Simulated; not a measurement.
**SiH₆O₂: molecular dynamics (part 1 of 3)**

- system: SiH₆O₂
- method: RKS PBE-D4/6-31G*

It belongs to a series of runs on one base structure; here: dynamics from the highest image of the converged band. Figures and captions count atoms from 1; the log counts them from 0 in places.

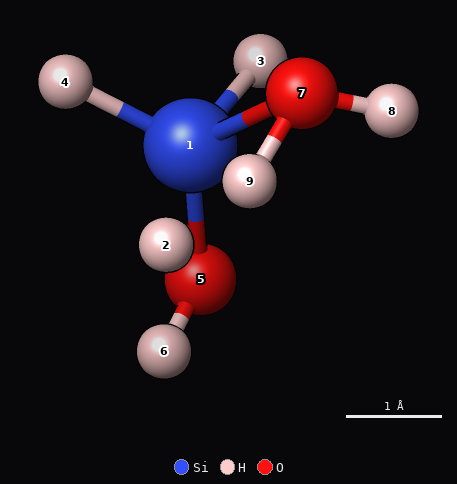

**Figure 1.** The input geometry (ball-and-stick view, seen at a tilt; atoms are numbered from 1 in the order of the input).

**Input**
```yaml
crystal:
  periodic: [false, false, false]
  atoms:
    - { symbol: Si, position_ang: [0.055147, -0.333728, -0.062578] }
    - { symbol: H, position_ang: [-0.628517, -0.647567, 1.600164] }
    - { symbol: H, position_ang: [0.954992, -0.513566, -1.256191] }
    - { symbol: H, position_ang: [0.004668, 1.138993, 0.199884] }
    - { symbol: O, position_ang: [-1.270283, -1.157816, -0.696514] }
    - { symbol: H, position_ang: [-1.992065, -1.218298, -0.03888] }
    - { symbol: O, position_ang: [1.414176, -1.048907, 1.096049] }
    - { symbol: H, position_ang: [1.691327, -1.953593, 0.827441] }
    - { symbol: H, position_ang: [0.451254, -1.054317, 1.720924] }
basis:
  gaussian: { orbitals: "6-31G*" }
hamiltonian:
  xc: pbe
  dispersion: d4
md:
  timestep: 0.5
  n_steps: 200
  ensemble: nve
  temperature: 100.0
  initial_velocities: maxwell_boltzmann
  seed: 8541
```

Hardware: 1 thread of Arm Neoverse V2, 24 GiB of memory available, shared host.

Launched with:
```bash
dft run input.yaml --threads 1 --pin off --max-ram 2048MiB --backend cpu --events-out ev --progress --plain --runs-dir out
```

**The program's output**
```
Engine: dft, aarch64-unknown-linux-gnu
Functional definition: PBE
  parameter kappa = 0.804
  parameter beta = 0.06672455060314922
  exchange = pbe_x(kappa = kappa, mu = beta*pi^2/3)
  correlation = pbe_c(beta = beta)
756 factors; their error is unknown
mean field evaluation 1: about -12051.2267 eV, gradient 6.8e1 eV
mean field evaluation 2: about -12016.1496 eV, gradient 1.5e2 eV
mean field evaluation 4: about -12058.8004 eV, gradient 1.2e1 eV
mean field evaluation 8: about -12059.0700 eV, gradient 1.1e-1 eV
mean field evaluation 16: about -12059.0199 eV, gradient 8.0e-5 eV
mean field -12059.01987238 eV, -443.1608064128 hartree, gradient 8.0e-5 eV, S^2 0.000000; 0 other end points of the search recorded, 0 dependent functions left out
the calculation of the forces begins
reference -12059.01990284 eV, -443.1608075322 hartree; 18, 18 occupied and 43, 43 virtual orbitals, 756 factors
md step     0: t =     0.00 fs  T =   100.0 K  F+E_penalty+E_count = -12059.15039267 eV  E_kin = 0.090482 eV  conserved = -12059.05991067 eV  (24 SCF iters)
these checks for a lower state are left out or cut short: starts, cluster_reference, orbital_swaps, neighbouring_geometries, increment
756 factors; their error is unknown
mean field -12059.01661137 eV, -443.1606865728 hartree, gradient 9.3e-6 eV, S^2 0.000000; 0 other end points of the search recorded, 0 dependent functions left out
the calculation of the forces begins
reference -12059.01664187 eV, -443.1606876935 hartree; 18, 18 occupied and 43, 43 virtual orbitals, 756 factors
md step     1: t =     0.50 fs  T =    96.9 K  F+E_penalty+E_count = -12059.14752804 eV  E_kin = 0.087676 eV  conserved = -12059.05985241 eV  (28 SCF iters)
[... from here on the SCF iterations and repeated set-up lines of each step are left out, up to the last step ...]
md step     2: t =     1.00 fs  T =    88.8 K  F+E_penalty+E_count = -12059.14003433 eV  E_kin = 0.080337 eV  conserved = -12059.05969732 eV  (28 SCF iters)
md step     3: t =     1.50 fs  T =    78.3 K  F+E_penalty+E_count = -12059.13034669 eV  E_kin = 0.070841 eV  conserved = -12059.05950567 eV  (28 SCF iters)
md step     4: t =     2.00 fs  T =    68.7 K  F+E_penalty+E_count = -12059.12147055 eV  E_kin = 0.062121 eV  conserved = -12059.05934914 eV  (27 SCF iters)
md step     5: t =     2.50 fs  T =    62.5 K  F+E_penalty+E_count = -12059.11586672 eV  E_kin = 0.056587 eV  conserved = -12059.05927959 eV  (28 SCF iters)
md step     6: t =     3.00 fs  T =    61.2 K  F+E_penalty+E_count = -12059.11464187 eV  E_kin = 0.055333 eV  conserved = -12059.05930840 eV  (28 SCF iters)
md step     7: t =     3.50 fs  T =    64.1 K  F+E_penalty+E_count = -12059.11736737 eV  E_kin = 0.057961 eV  conserved = -12059.05940608 eV  (28 SCF iters)
md step     8: t =     4.00 fs  T =    69.6 K  F+E_penalty+E_count = -12059.12253545 eV  E_kin = 0.063016 eV  conserved = -12059.05951938 eV  (28 SCF iters)
md step     9: t =     4.50 fs  T =    76.0 K  F+E_penalty+E_count = -12059.12838489 eV  E_kin = 0.068789 eV  conserved = -12059.05959570 eV  (28 SCF iters)
md step    10: t =     5.00 fs  T =    81.9 K  F+E_penalty+E_count = -12059.13372936 eV  E_kin = 0.074128 eV  conserved = -12059.05960145 eV  (28 SCF iters)
md step    11: t =     5.50 fs  T =    87.3 K  F+E_penalty+E_count = -12059.13848847 eV  E_kin = 0.078956 eV  conserved = -12059.05953288 eV  (28 SCF iters)
md step    12: t =     6.00 fs  T =    93.2 K  F+E_penalty+E_count = -12059.14373603 eV  E_kin = 0.084316 eV  conserved = -12059.05942018 eV  (28 SCF iters)
md step    13: t =     6.50 fs  T =   101.6 K  F+E_penalty+E_count = -12059.15121840 eV  E_kin = 0.091901 eV  conserved = -12059.05931788 eV  (28 SCF iters)
md step    14: t =     7.00 fs  T =   114.1 K  F+E_penalty+E_count = -12059.16251279 eV  E_kin = 0.103234 eV  conserved = -12059.05927913 eV  (28 SCF iters)
md step    15: t =     7.50 fs  T =   131.4 K  F+E_penalty+E_count = -12059.17822733 eV  E_kin = 0.118901 eV  conserved = -12059.05932584 eV  (27 SCF iters)
md step    16: t =     8.00 fs  T =   152.8 K  F+E_penalty+E_count = -12059.19769413 eV  E_kin = 0.138260 eV  conserved = -12059.05943443 eV  (27 SCF iters)
md step    17: t =     8.50 fs  T =   176.6 K  F+E_penalty+E_count = -12059.21935829 eV  E_kin = 0.159810 eV  conserved = -12059.05954806 eV  (26 SCF iters)
md step    18: t =     9.00 fs  T =   201.3 K  F+E_penalty+E_count = -12059.24169091 eV  E_kin = 0.182100 eV  conserved = -12059.05959054 eV  (27 SCF iters)
md step    19: t =     9.50 fs  T =   226.4 K  F+E_penalty+E_count = -12059.26435177 eV  E_kin = 0.204876 eV  conserved = -12059.05947602 eV  (27 SCF iters)
md step    20: t =    10.00 fs  T =   254.1 K  F+E_penalty+E_count = -12059.28917117 eV  E_kin = 0.229923 eV  conserved = -12059.05924776 eV  (27 SCF iters)
md step    21: t =    10.50 fs  T =   287.8 K  F+E_penalty+E_count = -12059.31946525 eV  E_kin = 0.260362 eV  conserved = -12059.05910324 eV  (27 SCF iters)
md step    22: t =    11.00 fs  T =   330.3 K  F+E_penalty+E_count = -12059.35786741 eV  E_kin = 0.298817 eV  conserved = -12059.05905025 eV  (27 SCF iters, 3 dispersion substeps)
md step    23: t =    11.50 fs  T =   382.8 K  F+E_penalty+E_count = -12059.40545166 eV  E_kin = 0.346354 eV  conserved = -12059.05909790 eV  (27 SCF iters, 3 dispersion substeps)
md step    24: t =    12.00 fs  T =   445.0 K  F+E_penalty+E_count = -12059.46187386 eV  E_kin = 0.402656 eV  conserved = -12059.05921756 eV  (27 SCF iters, 3 dispersion substeps)
md step    25: t =    12.50 fs  T =   515.6 K  F+E_penalty+E_count = -12059.52586512 eV  E_kin = 0.466522 eV  conserved = -12059.05934348 eV  (27 SCF iters, 3 dispersion substeps)
md step    26: t =    13.00 fs  T =   593.1 K  F+E_penalty+E_count = -12059.59605754 eV  E_kin = 0.536631 eV  conserved = -12059.05942616 eV  (26 SCF iters, 3 dispersion substeps)
md step    27: t =    13.50 fs  T =   676.5 K  F+E_penalty+E_count = -12059.67157482 eV  E_kin = 0.612094 eV  conserved = -12059.05948072 eV  (24 SCF iters, 3 dispersion substeps)
md step    28: t =    14.00 fs  T =   765.0 K  F+E_penalty+E_count = -12059.75174544 eV  E_kin = 0.692174 eV  conserved = -12059.05957110 eV  (24 SCF iters, 3 dispersion substeps)
md step    29: t =    14.50 fs  T =   857.1 K  F+E_penalty+E_count = -12059.83520462 eV  E_kin = 0.775476 eV  conserved = -12059.05972842 eV  (24 SCF iters, 3 dispersion substeps)
md step    30: t =    15.00 fs  T =   950.0 K  F+E_penalty+E_count = -12059.91950939 eV  E_kin = 0.859607 eV  conserved = -12059.05990243 eV  (24 SCF iters, 3 dispersion substeps)
md step    31: t =    15.50 fs  T =  1041.0 K  F+E_penalty+E_count = -12060.00191317 eV  E_kin = 0.941902 eV  conserved = -12059.06001165 eV  (24 SCF iters, 3 dispersion substeps)
md step    32: t =    16.00 fs  T =  1127.9 K  F+E_penalty+E_count = -12060.08059556 eV  E_kin = 1.020572 eV  conserved = -12059.06002346 eV  (24 SCF iters, 3 dispersion substeps)
md step    33: t =    16.50 fs  T =  1210.4 K  F+E_penalty+E_count = -12060.15520021 eV  E_kin = 1.095230 eV  conserved = -12059.05997004 eV  (24 SCF iters, 3 dispersion substeps)
md step    34: t =    17.00 fs  T =  1289.2 K  F+E_penalty+E_count = -12060.22641259 eV  E_kin = 1.166511 eV  conserved = -12059.05990208 eV  (23 SCF iters, 3 dispersion substeps)
md step    35: t =    17.50 fs  T =  1365.3 K  F+E_penalty+E_count = -12060.29520309 eV  E_kin = 1.235352 eV  conserved = -12059.05985095 eV  (23 SCF iters, 3 dispersion substeps)
md step    36: t =    18.00 fs  T =  1439.5 K  F+E_penalty+E_count = -12060.36233264 eV  E_kin = 1.302504 eV  conserved = -12059.05982873 eV  (24 SCF iters, 3 dispersion substeps)
md step    37: t =    18.50 fs  T =  1512.2 K  F+E_penalty+E_count = -12060.42815831 eV  E_kin = 1.368310 eV  conserved = -12059.05984822 eV  (24 SCF iters, 3 dispersion substeps)
md step    38: t =    19.00 fs  T =  1583.2 K  F+E_penalty+E_count = -12060.49244410 eV  E_kin = 1.432521 eV  conserved = -12059.05992262 eV  (25 SCF iters, 3 dispersion substeps)
md step    39: t =    19.50 fs  T =  1651.3 K  F+E_penalty+E_count = -12060.55415841 eV  E_kin = 1.494117 eV  conserved = -12059.06004104 eV  (24 SCF iters, 3 dispersion substeps)
md step    40: t =    20.00 fs  T =  1714.7 K  F+E_penalty+E_count = -12060.61166889 eV  E_kin = 1.551525 eV  conserved = -12059.06014409 eV  (24 SCF iters, 3 dispersion substeps)
md step    41: t =    20.50 fs  T =  1772.2 K  F+E_penalty+E_count = -12060.66366831 eV  E_kin = 1.603522 eV  conserved = -12059.06014591 eV  (24 SCF iters, 3 dispersion substeps)
md step    42: t =    21.00 fs  T =  1824.0 K  F+E_penalty+E_count = -12060.71040106 eV  E_kin = 1.650378 eV  conserved = -12059.06002289 eV  (24 SCF iters, 3 dispersion substeps)
md step    43: t =    21.50 fs  T =  1872.1 K  F+E_penalty+E_count = -12060.75385114 eV  E_kin = 1.693953 eV  conserved = -12059.05989862 eV  (24 SCF iters, 3 dispersion substeps)
md step    44: t =    22.00 fs  T =  1918.4 K  F+E_penalty+E_count = -12060.79580272 eV  E_kin = 1.735832 eV  conserved = -12059.05997111 eV  (24 SCF iters, 3 dispersion substeps)
md step    45: t =    22.50 fs  T =  1961.4 K  F+E_penalty+E_count = -12060.83499294 eV  E_kin = 1.774710 eV  conserved = -12059.06028293 eV  (23 SCF iters, 3 dispersion substeps)
md step    46: t =    23.00 fs  T =  1996.0 K  F+E_penalty+E_count = -12060.86660285 eV  E_kin = 1.805980 eV  conserved = -12059.06062239 eV  (24 SCF iters, 3 dispersion substeps)
md step    47: t =    23.50 fs  T =  2016.6 K  F+E_penalty+E_count = -12060.88540106 eV  E_kin = 1.824681 eV  conserved = -12059.06072010 eV  (24 SCF iters, 3 dispersion substeps)
md step    48: t =    24.00 fs  T =  2021.7 K  F+E_penalty+E_count = -12060.88976158 eV  E_kin = 1.829269 eV  conserved = -12059.06049298 eV  (24 SCF iters, 3 dispersion substeps)
md step    49: t =    24.50 fs  T =  2014.7 K  F+E_penalty+E_count = -12060.88300709 eV  E_kin = 1.822928 eV  conserved = -12059.06007900 eV  (24 SCF iters, 3 dispersion substeps)
md step    50: t =    25.00 fs  T =  2002.3 K  F+E_penalty+E_count = -12060.87142539 eV  E_kin = 1.811725 eV  conserved = -12059.05970066 eV  (24 SCF iters, 3 dispersion substeps)
md step    51: t =    25.50 fs  T =  1990.8 K  F+E_penalty+E_count = -12060.86086768 eV  E_kin = 1.801340 eV  conserved = -12059.05952791 eV  (25 SCF iters, 3 dispersion substeps)
md step    52: t =    26.00 fs  T =  1983.2 K  F+E_penalty+E_count = -12060.85408964 eV  E_kin = 1.794479 eV  conserved = -12059.05961050 eV  (24 SCF iters, 3 dispersion substeps)
md step    53: t =    26.50 fs  T =  1978.3 K  F+E_penalty+E_count = -12060.84992719 eV  E_kin = 1.790042 eV  conserved = -12059.05988567 eV  (24 SCF iters, 3 dispersion substeps)
md step    54: t =    27.00 fs  T =  1971.7 K  F+E_penalty+E_count = -12060.84424936 eV  E_kin = 1.784036 eV  conserved = -12059.06021334 eV  (24 SCF iters, 3 dispersion substeps)
md step    55: t =    27.50 fs  T =  1958.1 K  F+E_penalty+E_count = -12060.83214623 eV  E_kin = 1.771727 eV  conserved = -12059.06041912 eV  (25 SCF iters, 3 dispersion substeps)
md step    56: t =    28.00 fs  T =  1934.4 K  F+E_penalty+E_count = -12060.81067626 eV  E_kin = 1.750323 eV  conserved = -12059.06035319 eV  (25 SCF iters, 3 dispersion substeps)
md step    57: t =    28.50 fs  T =  1902.2 K  F+E_penalty+E_count = -12060.78115452 eV  E_kin = 1.721168 eV  conserved = -12059.05998603 eV  (24 SCF iters, 3 dispersion substeps)
md step    58: t =    29.00 fs  T =  1867.7 K  F+E_penalty+E_count = -12060.74944734 eV  E_kin = 1.689947 eV  conserved = -12059.05950017 eV  (25 SCF iters, 3 dispersion substeps)
md step    59: t =    29.50 fs  T =  1838.9 K  F+E_penalty+E_count = -12060.72307452 eV  E_kin = 1.663850 eV  conserved = -12059.05922406 eV  (25 SCF iters, 3 dispersion substeps)
md step    60: t =    30.00 fs  T =  1820.2 K  F+E_penalty+E_count = -12060.70628946 eV  E_kin = 1.646926 eV  conserved = -12059.05936371 eV  (26 SCF iters, 3 dispersion substeps)
md step    61: t =    30.50 fs  T =  1809.5 K  F+E_penalty+E_count = -12060.69706973 eV  E_kin = 1.637278 eV  conserved = -12059.05979128 eV  (24 SCF iters, 3 dispersion substeps)
md step    62: t =    31.00 fs  T =  1800.2 K  F+E_penalty+E_count = -12060.68898986 eV  E_kin = 1.628822 eV  conserved = -12059.06016763 eV  (25 SCF iters, 3 dispersion substeps)
md step    63: t =    31.50 fs  T =  1786.0 K  F+E_penalty+E_count = -12060.67625109 eV  E_kin = 1.616007 eV  conserved = -12059.06024403 eV  (25 SCF iters, 3 dispersion substeps)
md step    64: t =    32.00 fs  T =  1765.6 K  F+E_penalty+E_count = -12060.65753824 eV  E_kin = 1.597536 eV  conserved = -12059.06000175 eV  (24 SCF iters, 3 dispersion substeps)
md step    65: t =    32.50 fs  T =  1742.8 K  F+E_penalty+E_count = -12060.63648215 eV  E_kin = 1.576901 eV  conserved = -12059.05958078 eV  (24 SCF iters, 3 dispersion substeps)
md step    66: t =    33.00 fs  T =  1724.6 K  F+E_penalty+E_count = -12060.61957259 eV  E_kin = 1.560407 eV  conserved = -12059.05916516 eV  (25 SCF iters, 3 dispersion substeps)
md step    67: t =    33.50 fs  T =  1717.8 K  F+E_penalty+E_count = -12060.61325924 eV  E_kin = 1.554344 eV  conserved = -12059.05891554 eV  (24 SCF iters, 3 dispersion substeps)
md step    68: t =    34.00 fs  T =  1726.8 K  F+E_penalty+E_count = -12060.62138316 eV  E_kin = 1.562446 eV  conserved = -12059.05893759 eV  (25 SCF iters, 3 dispersion substeps)
md step    69: t =    34.50 fs  T =  1750.9 K  F+E_penalty+E_count = -12060.64353051 eV  E_kin = 1.584286 eV  conserved = -12059.05924414 eV  (24 SCF iters, 3 dispersion substeps)
md step    70: t =    35.00 fs  T =  1785.1 K  F+E_penalty+E_count = -12060.67489606 eV  E_kin = 1.615176 eV  conserved = -12059.05972005 eV  (24 SCF iters, 3 dispersion substeps)
md step    71: t =    35.50 fs  T =  1821.4 K  F+E_penalty+E_count = -12060.70814233 eV  E_kin = 1.648000 eV  conserved = -12059.06014196 eV  (24 SCF iters, 3 dispersion substeps)
md step    72: t =    36.00 fs  T =  1852.9 K  F+E_penalty+E_count = -12060.73686229 eV  E_kin = 1.676573 eV  conserved = -12059.06028958 eV  (24 SCF iters, 3 dispersion substeps)
md step    73: t =    36.50 fs  T =  1877.4 K  F+E_penalty+E_count = -12060.75883964 eV  E_kin = 1.698720 eV  conserved = -12059.06012000 eV  (24 SCF iters, 3 dispersion substeps)
md step    74: t =    37.00 fs  T =  1897.3 K  F+E_penalty+E_count = -12060.77656379 eV  E_kin = 1.716721 eV  conserved = -12059.05984276 eV  (25 SCF iters, 3 dispersion substeps)
md step    75: t =    37.50 fs  T =  1916.8 K  F+E_penalty+E_count = -12060.79406849 eV  E_kin = 1.734321 eV  conserved = -12059.05974720 eV  (24 SCF iters, 3 dispersion substeps)
md step    76: t =    38.00 fs  T =  1937.2 K  F+E_penalty+E_count = -12060.81269833 eV  E_kin = 1.752782 eV  conserved = -12059.05991620 eV  (24 SCF iters, 3 dispersion substeps)
md step    77: t =    38.50 fs  T =  1955.8 K  F+E_penalty+E_count = -12060.82986019 eV  E_kin = 1.769687 eV  conserved = -12059.06017339 eV  (24 SCF iters, 3 dispersion substeps)
md step    78: t =    39.00 fs  T =  1968.6 K  F+E_penalty+E_count = -12060.84153820 eV  E_kin = 1.781233 eV  conserved = -12059.06030508 eV  (25 SCF iters, 3 dispersion substeps)
md step    79: t =    39.50 fs  T =  1973.1 K  F+E_penalty+E_count = -12060.84549958 eV  E_kin = 1.785256 eV  conserved = -12059.06024401 eV  (24 SCF iters, 3 dispersion substeps)
md step    80: t =    40.00 fs  T =  1969.9 K  F+E_penalty+E_count = -12060.84244869 eV  E_kin = 1.782391 eV  conserved = -12059.06005724 eV  (24 SCF iters, 3 dispersion substeps)
md step    81: t =    40.50 fs  T =  1962.0 K  F+E_penalty+E_count = -12060.83511814 eV  E_kin = 1.775271 eV  conserved = -12059.05984761 eV  (24 SCF iters, 3 dispersion substeps)
md step    82: t =    41.00 fs  T =  1952.9 K  F+E_penalty+E_count = -12060.82669603 eV  E_kin = 1.767007 eV  conserved = -12059.05968912 eV  (25 SCF iters, 3 dispersion substeps)
md step    83: t =    41.50 fs  T =  1945.1 K  F+E_penalty+E_count = -12060.81961862 eV  E_kin = 1.760001 eV  conserved = -12059.05961766 eV  (24 SCF iters, 3 dispersion substeps)
md step    84: t =    42.00 fs  T =  1940.0 K  F+E_penalty+E_count = -12060.81496502 eV  E_kin = 1.755325 eV  conserved = -12059.05964012 eV  (25 SCF iters, 3 dispersion substeps)
md step    85: t =    42.50 fs  T =  1937.0 K  F+E_penalty+E_count = -12060.81235795 eV  E_kin = 1.752627 eV  conserved = -12059.05973139 eV  (24 SCF iters, 3 dispersion substeps)
md step    86: t =    43.00 fs  T =  1934.7 K  F+E_penalty+E_count = -12060.81040080 eV  E_kin = 1.750575 eV  conserved = -12059.05982594 eV  (24 SCF iters, 3 dispersion substeps)
md step    87: t =    43.50 fs  T =  1931.8 K  F+E_penalty+E_count = -12060.80774584 eV  E_kin = 1.747914 eV  conserved = -12059.05983194 eV  (23 SCF iters, 3 dispersion substeps)
md step    88: t =    44.00 fs  T =  1928.3 K  F+E_penalty+E_count = -12060.80444294 eV  E_kin = 1.744728 eV  conserved = -12059.05971491 eV  (24 SCF iters, 3 dispersion substeps)
```

Timing: the PBE-D4/6-31G* dynamics run behind this (9 atoms in its input) took 3.9 min (wall time) on one thread of Arm Neoverse V2. The machine was shared, so the time is rough. The program was a development build.
